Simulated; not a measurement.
# An O vacancy in spinel MgGa2O4, 55 atoms, charge 0, part 2 of 2

PAW. The steps go on from the part before.

## Step 4: The band

in.yaml

```yaml
crystal:
  lattice:
    - [8.359967, 0.000000, 0.000000]
    - [0.000000, 8.359967, 0.000000]
    - [0.000000, 0.000000, 8.359967]
  atoms:
    - { symbol: Mg, position: [0.877440, 0.375726, 0.374970] }
    - { symbol: Mg, position: [0.375546, 0.877595, 0.375045] }
    - { symbol: Mg, position: [0.375239, 0.375340, 0.873284] }
    - { symbol: Mg, position: [0.124077, 0.124259, 0.125485] }
    - { symbol: Mg, position: [0.873770, 0.873898, 0.876460] }
    - { symbol: Mg, position: [0.618950, 0.619043, 0.131237] }
    - { symbol: Mg, position: [0.625181, 0.124251, 0.626236] }
    - { symbol: Mg, position: [0.124102, 0.625264, 0.626211] }
    - { symbol: Ga, position: [0.499634, 0.000046, 0.001452] }
    - { symbol: Ga, position: [0.749759, 0.250127, 0.000559] }
    - { symbol: Ga, position: [0.748757, 0.999852, 0.250502] }
    - { symbol: Ga, position: [0.999951, 0.499752, 0.001484] }
    - { symbol: Ga, position: [0.249946, 0.749971, 0.000508] }
    - { symbol: Ga, position: [0.999177, 0.999310, 0.500780] }
    - { symbol: Ga, position: [0.499517, 0.499672, 0.496072] }
    - { symbol: Ga, position: [0.248923, 0.249103, 0.501059] }
    - { symbol: Ga, position: [0.256792, 0.500201, 0.250228] }
    - { symbol: Ga, position: [0.499959, 0.256479, 0.250327] }
    - { symbol: Ga, position: [0.749584, 0.749748, 0.500099] }
    - { symbol: Ga, position: [0.249382, 0.999521, 0.750856] }
    - { symbol: Ga, position: [0.749021, 0.499883, 0.750664] }
    - { symbol: Ga, position: [0.999773, 0.748833, 0.250534] }
    - { symbol: Ga, position: [0.999354, 0.249494, 0.750881] }
    - { symbol: Ga, position: [0.499734, 0.749133, 0.750653] }
    - { symbol: O, position: [0.510964, 0.015256, 0.239299] }
    - { symbol: O, position: [0.739489, 0.240470, 0.239213] }
    - { symbol: O, position: [0.511503, 0.240129, 0.010504] }
    - { symbol: O, position: [0.738082, 0.011464, 0.011920] }
    - { symbol: O, position: [0.015225, 0.511083, 0.239288] }
    - { symbol: O, position: [0.240292, 0.739732, 0.239189] }
    - { symbol: O, position: [0.011387, 0.738261, 0.011913] }
    - { symbol: O, position: [0.239955, 0.511596, 0.010458] }
    - { symbol: O, position: [0.010178, 0.010308, 0.739809] }
    - { symbol: O, position: [0.237783, 0.237993, 0.739639] }
    - { symbol: O, position: [0.010385, 0.237878, 0.512252] }
    - { symbol: O, position: [0.237644, 0.010539, 0.512284] }
    - { symbol: O, position: [0.260297, 0.260339, 0.262895] }
    - { symbol: O, position: [0.487625, 0.260559, 0.490319] }
    - { symbol: O, position: [0.260530, 0.487809, 0.490301] }
    - { symbol: O, position: [0.510989, 0.511106, 0.735995] }
    - { symbol: O, position: [0.738092, 0.738275, 0.738698] }
    - { symbol: O, position: [0.511054, 0.739015, 0.509905] }
    - { symbol: O, position: [0.738814, 0.511129, 0.509900] }
    - { symbol: O, position: [0.759346, 0.759395, 0.261269] }
    - { symbol: O, position: [0.987511, 0.987631, 0.261434] }
    - { symbol: O, position: [0.988157, 0.760723, 0.489026] }
    - { symbol: O, position: [0.760651, 0.988283, 0.489037] }
    - { symbol: O, position: [0.760861, 0.261505, 0.761989] }
    - { symbol: O, position: [0.987664, 0.488604, 0.762411] }
    - { symbol: O, position: [0.988412, 0.261361, 0.989511] }
    - { symbol: O, position: [0.759531, 0.489144, 0.991033] }
    - { symbol: O, position: [0.261412, 0.760960, 0.761938] }
    - { symbol: O, position: [0.488403, 0.987818, 0.762384] }
    - { symbol: O, position: [0.488996, 0.759590, 0.991028] }
    - { symbol: O, position: [0.261254, 0.988594, 0.989494] }
  symmetry: { detect: false }
kpoints:
  mp_grid: { grid: [1, 1, 1], shift: [0.25, 0.25, 0.25] }
hamiltonian:
  xc: pbesol
scf:
  occupations: { method: fermi_dirac, width: 0.01 }
neb:
  images: 5
  f_tol: 0.06
  max_iterations: 90
  relax_end_points: true
  final_atoms:
    - { symbol: Mg, position: [0.877440, 0.375726, 0.374970] }
    - { symbol: Mg, position: [0.375546, 0.877595, 0.375045] }
    - { symbol: Mg, position: [0.375239, 0.375340, 0.873284] }
    - { symbol: Mg, position: [0.124077, 0.124259, 0.125485] }
    - { symbol: Mg, position: [0.873770, 0.873898, 0.876460] }
    - { symbol: Mg, position: [0.618950, 0.619043, 0.131237] }
    - { symbol: Mg, position: [0.625181, 0.124251, 0.626236] }
    - { symbol: Mg, position: [0.124102, 0.625264, 0.626211] }
    - { symbol: Ga, position: [0.499634, 0.000046, 0.001452] }
    - { symbol: Ga, position: [0.749759, 0.250127, 0.000559] }
    - { symbol: Ga, position: [0.748757, 0.999852, 0.250502] }
    - { symbol: Ga, position: [0.999951, 0.499752, 0.001484] }
    - { symbol: Ga, position: [0.249946, 0.749971, 0.000508] }
    - { symbol: Ga, position: [0.999177, 0.999310, 0.500780] }
    - { symbol: Ga, position: [0.499517, 0.499672, 0.496072] }
    - { symbol: Ga, position: [0.248923, 0.249103, 0.501059] }
    - { symbol: Ga, position: [0.256792, 0.500201, 0.250228] }
    - { symbol: Ga, position: [0.499959, 0.256479, 0.250327] }
    - { symbol: Ga, position: [0.749584, 0.749748, 0.500099] }
    - { symbol: Ga, position: [0.249382, 0.999521, 0.750856] }
    - { symbol: Ga, position: [0.749021, 0.499883, 0.750664] }
    - { symbol: Ga, position: [0.999773, 0.748833, 0.250534] }
    - { symbol: Ga, position: [0.999354, 0.249494, 0.750881] }
    - { symbol: Ga, position: [0.499734, 0.749133, 0.750653] }
    - { symbol: O, position: [0.510964, 0.015256, 0.239299] }
    - { symbol: O, position: [0.739489, 0.240470, 0.239213] }
    - { symbol: O, position: [0.511503, 0.240129, 0.010504] }
    - { symbol: O, position: [0.738082, 0.011464, 0.011920] }
    - { symbol: O, position: [0.015225, 0.511083, 0.239288] }
    - { symbol: O, position: [0.240292, 0.739732, 0.239189] }
    - { symbol: O, position: [0.011387, 0.738261, 0.011913] }
    - { symbol: O, position: [0.239955, 0.511596, 0.010458] }
    - { symbol: O, position: [0.010178, 0.010308, 0.739809] }
    - { symbol: O, position: [0.237783, 0.237993, 0.739639] }
    - { symbol: O, position: [0.010385, 0.237878, 0.512252] }
    - { symbol: O, position: [0.237644, 0.010539, 0.512284] }
    - { symbol: O, position: [0.488750, 0.488750, 0.261250] }
    - { symbol: O, position: [0.487625, 0.260559, 0.490319] }
    - { symbol: O, position: [0.260530, 0.487809, 0.490301] }
    - { symbol: O, position: [0.510989, 0.511106, 0.735995] }
    - { symbol: O, position: [0.738092, 0.738275, 0.738698] }
    - { symbol: O, position: [0.511054, 0.739015, 0.509905] }
    - { symbol: O, position: [0.738814, 0.511129, 0.509900] }
    - { symbol: O, position: [0.759346, 0.759395, 0.261269] }
    - { symbol: O, position: [0.987511, 0.987631, 0.261434] }
    - { symbol: O, position: [0.988157, 0.760723, 0.489026] }
    - { symbol: O, position: [0.760651, 0.988283, 0.489037] }
    - { symbol: O, position: [0.760861, 0.261505, 0.761989] }
    - { symbol: O, position: [0.987664, 0.488604, 0.762411] }
    - { symbol: O, position: [0.988412, 0.261361, 0.989511] }
    - { symbol: O, position: [0.759531, 0.489144, 0.991033] }
    - { symbol: O, position: [0.261412, 0.760960, 0.761938] }
    - { symbol: O, position: [0.488403, 0.987818, 0.762384] }
    - { symbol: O, position: [0.488996, 0.759590, 0.991028] }
    - { symbol: O, position: [0.261254, 0.988594, 0.989494] }
```

The run is started by

```console
$ dft run in.yaml --threads 8 --pin off --max-ram 118750MiB --runs-dir r --events-out ev --progress --plain --backend cuda --devices 0, --max-vram 170GiB
```

Only the run's report was kept, not its log:

```
                           item             value
                    plane waves             11459
                       k points                 1
                          bands               292
                      electrons               474
SCF iterations of the last step                 7
               free energy (eV)       -92609.4018
        E at zero smearing (eV)       -92609.4018
              Fermi energy (eV)            11.010
           largest force (eV/Å)  0.017 on atom 18
```

It took 24 s on 1 × NVIDIA GB200 with 8 threads of Arm Neoverse-V2, shared host; peak host memory 2.2 GiB.

The converged band, image by image:

```
image  path (Å)  energy (eV)  O37: x      y  z (Å)
    0      0.00        0.000   2.176  2.176  2.198
    1      0.60        0.601   2.395  2.396  1.868
    2      1.21        2.104   2.711  2.712  1.575
    3      1.81        3.374   3.088  3.090  1.496
    4      2.45        2.121   3.511  3.512  1.556
    5      3.09        0.578   3.861  3.862  1.848
    6      3.73       -0.049   4.090  4.091  2.196
```

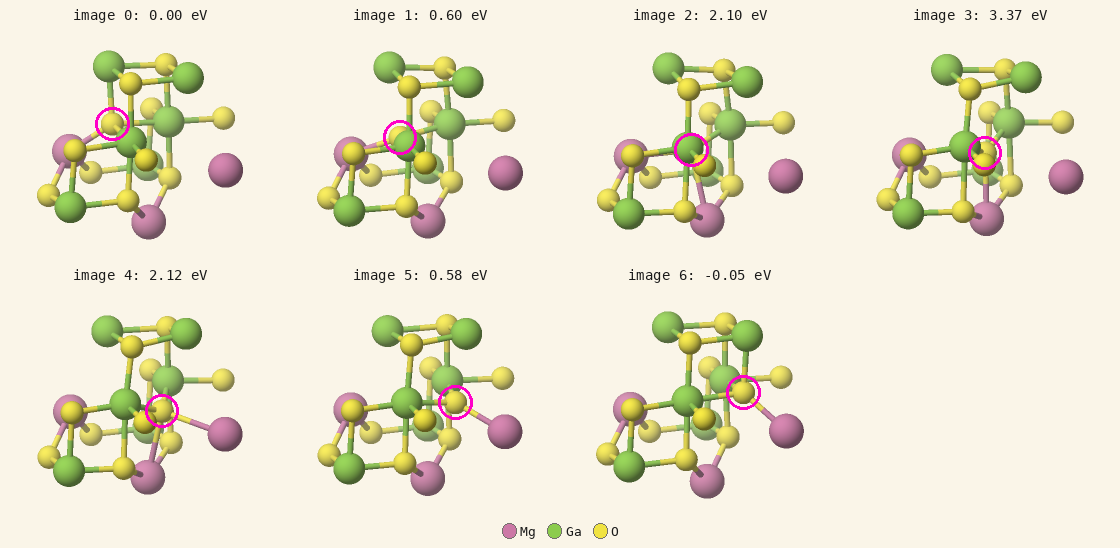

The atoms about the path in each image; O37 is ringed.

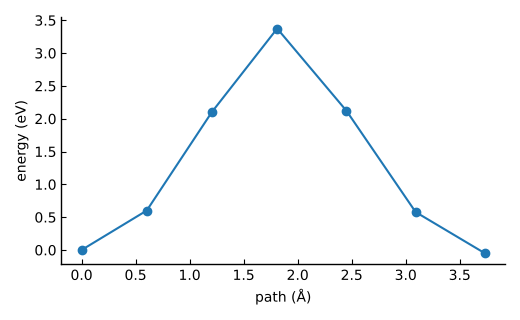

Energy along the path.

At the highest image the nearest atoms to O37 are Ga17 at 1.80 Å, Ga18 at 1.80 Å, Mg3 at 2.28 Å, O27 at 2.42 Å, O32 at 2.42 Å.

The barrier read from these images is 3.37 eV, at the single k point (¼, ¼, ¼) in a cell of 55 atoms; the order of the top was left open.

## Step 5: HSE06 single point

in.yaml

```yaml
crystal:
  lattice:
    - [8.359967, 0.000000, 0.000000]
    - [0.000000, 8.359967, 0.000000]
    - [0.000000, 0.000000, 8.359967]
  atoms:
    - { symbol: Mg, position: [0.874209, 0.375029, 0.379484] }
    - { symbol: Mg, position: [0.374902, 0.874336, 0.379482] }
    - { symbol: Mg, position: [0.373700, 0.373827, 0.906202] }
    - { symbol: Mg, position: [0.128850, 0.128978, 0.130177] }
    - { symbol: Mg, position: [0.874874, 0.875002, 0.871539] }
    - { symbol: Mg, position: [0.625391, 0.625517, 0.123833] }
    - { symbol: Mg, position: [0.626104, 0.124909, 0.630328] }
    - { symbol: Mg, position: [0.124783, 0.626232, 0.630330] }
    - { symbol: Ga, position: [0.506254, 0.995037, 0.996673] }
    - { symbol: Ga, position: [0.756480, 0.243010, 0.996841] }
    - { symbol: Ga, position: [0.754558, 0.995223, 0.251214] }
    - { symbol: Ga, position: [0.994908, 0.506383, 0.996671] }
    - { symbol: Ga, position: [0.242887, 0.756603, 0.996843] }
    - { symbol: Ga, position: [0.999297, 0.999423, 0.504732] }
    - { symbol: Ga, position: [0.497819, 0.497947, 0.517721] }
    - { symbol: Ga, position: [0.248092, 0.248216, 0.505906] }
    - { symbol: Ga, position: [0.232688, 0.516892, 0.257332] }
    - { symbol: Ga, position: [0.516771, 0.232822, 0.257327] }
    - { symbol: Ga, position: [0.748582, 0.748708, 0.503889] }
    - { symbol: Ga, position: [0.252252, 0.003520, 0.752357] }
    - { symbol: Ga, position: [0.747865, 0.497406, 0.753061] }
    - { symbol: Ga, position: [0.995097, 0.754686, 0.251213] }
    - { symbol: Ga, position: [0.003394, 0.252380, 0.752356] }
    - { symbol: Ga, position: [0.497281, 0.747994, 0.753061] }
    - { symbol: O, position: [0.512488, 0.006253, 0.240844] }
    - { symbol: O, position: [0.743443, 0.237479, 0.240042] }
    - { symbol: O, position: [0.531099, 0.219881, 0.990784] }
    - { symbol: O, position: [0.746631, 0.002767, 0.016821] }
    - { symbol: O, position: [0.006121, 0.512616, 0.240843] }
    - { symbol: O, position: [0.237354, 0.743565, 0.240042] }
    - { symbol: O, position: [0.002641, 0.746759, 0.016820] }
    - { symbol: O, position: [0.219751, 0.531224, 0.990780] }
    - { symbol: O, position: [0.012841, 0.012968, 0.740990] }
    - { symbol: O, position: [0.242423, 0.242549, 0.742352] }
    - { symbol: O, position: [0.010091, 0.238606, 0.513574] }
    - { symbol: O, position: [0.238480, 0.010217, 0.513574] }
    - { symbol: O, position: [0.369443, 0.369572, 0.178948] }
    - { symbol: O, position: [0.490260, 0.263431, 0.487178] }
    - { symbol: O, position: [0.263303, 0.490387, 0.487181] }
    - { symbol: O, position: [0.507696, 0.507823, 0.748612] }
    - { symbol: O, position: [0.736124, 0.736251, 0.740782] }
    - { symbol: O, position: [0.509495, 0.734493, 0.512544] }
    - { symbol: O, position: [0.734366, 0.509622, 0.512544] }
    - { symbol: O, position: [0.758225, 0.758352, 0.265428] }
    - { symbol: O, position: [0.990899, 0.991025, 0.265916] }
    - { symbol: O, position: [0.987365, 0.760371, 0.490929] }
    - { symbol: O, position: [0.760245, 0.987491, 0.490930] }
    - { symbol: O, position: [0.767715, 0.259715, 0.759409] }
    - { symbol: O, position: [0.982676, 0.490794, 0.758488] }
    - { symbol: O, position: [0.992588, 0.263699, 0.991479] }
    - { symbol: O, position: [0.759474, 0.486301, 0.991656] }
    - { symbol: O, position: [0.259590, 0.767842, 0.759411] }
    - { symbol: O, position: [0.490667, 0.982805, 0.758490] }
    - { symbol: O, position: [0.486175, 0.759601, 0.991658] }
    - { symbol: O, position: [0.263573, 0.992714, 0.991481] }
  symmetry: { detect: false }
kpoints:
  mp_grid: { grid: [1, 1, 1], shift: [0.25, 0.25, 0.25] }
hamiltonian:
  xc: hse06
scf:
  occupations: { method: fermi_dirac, width: 0.01 }
output:
  forces: true
  eigenvalues: true
  populations: true
  eigenstates: { kpoints: [[0.25, 0.25, 0.25]], e_range: [-6.0, 6.0], localisation: true }
```

The run is started by

```console
$ dft run in.yaml --threads 8 --pin off --max-ram 118750MiB --runs-dir r --events-out ev --progress --plain --backend cuda --devices 0, --max-vram 170GiB
```

From the report of the run (the log itself wasn't saved):

```
                   item             value
            plane waves             11459
               k points                 1
                  bands               292
              electrons               474
         SCF iterations                24
   outer exchange loops                 3
       free energy (eV)       -93548.2393
E at zero smearing (eV)       -93548.2393
      Fermi energy (eV)            11.220
   largest force (eV/Å)  0.241 on atom 37
```

Wall time 11 s (1 × NVIDIA GB200 with 8 threads of Arm Neoverse-V2, shared host); peak host memory 2.6 GiB.

The program warns that the k points sampled are too few to trust the gap.

Spacing of the frontier levels at the single k point (¼, ¼, ¼): 1.23 eV (10.604 to 11.836 eV).

Frontier states and how far they spread:

```
level (eV)  spin  filling  atoms sharing it  main element  its share  largest atom
      0.00  both     2.00              18.9             O       0.50   Ga16 (0.12)
      1.23  both     0.00              14.3             O       0.47   Ga15 (0.12)
```

## Step 6: Summary of results

What follows sums up all 2 parts.

| level | time | top filled to lowest empty (eV) |
| --- | --- | --- |
| PBEsol, relaxation | 3.5 s (GPU) | 2.43 |
| HSE06 | 9 s (GPU) | 3.54 |
| HSE06, at the band's top | 11 s (GPU) | 1.23 |

| quantity | value |
| --- | --- |
| relaxation | 6 recorded steps, 0.47 eV gained |
| largest shift | 0.08 Å (Mg6 and others alike) |
| barrier forwards, backwards | 3.37, 3.42 eV |
| jump | O by 2.71 Å |
| band iterations | 12 |
| top less start by HSE06 | 3.92 eV |

**In words.** The relaxation lowers the energy by 0.47 eV; the largest shift is 0.08 Å (Mg6 and others alike). The PBEsol barrier is 3.37 eV forwards and 3.42 eV back, about 131 times kT at 300 K. The cell's size and k points aren't converged for it. The program's check left the order of the top open. On the same two geometries HSE06 gives 3.92 eV. At the same k points, PBEsol gives a spacing 1.11 eV smaller than the 3.54 eV of HSE06. In a defect cell this spacing can involve defect levels, so it need not be the gap.
